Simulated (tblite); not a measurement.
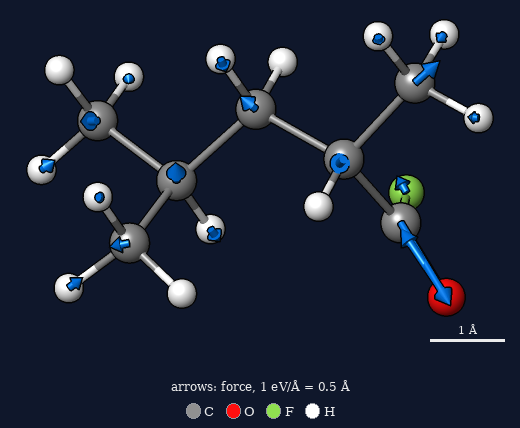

Starting geometry of C$_{7}$H$_{13}$FO with the computed forces as blue arrows. A ball-and-stick model, seen from a free direction.

All numbers below come from GFN2-xTB geometry optimisation, gas phase in tblite 0.8.0. 

### Is this structure relaxed? If not, where do the atoms go?

It isn't relaxed: the largest force vector, on a C atom, is 3.13 eV/Å. The final displacements have little in common with the starting forces (cosine between the two patterns 0.14). The largest move after the best rigid fit is that of the O atom, 0.56 Å. By element the largest moves are O 0.56 Å, F 0.40 Å, C 0.11 Å, H 0.10 Å. Some distances before and after: C–O 1.218 → 1.180 Å, C–F 1.334 → 1.368 Å, C–C 1.522 → 1.496 Å, C–H 1.107 → 1.087 Å. Bond angles that change, for instance: C–C–F 118.1° → 111.3°, C–C–O 124.6° → 130.1°. Groups turn about C–C by about 25°. Over 68 geometry steps the energy falls by 0.174 eV.
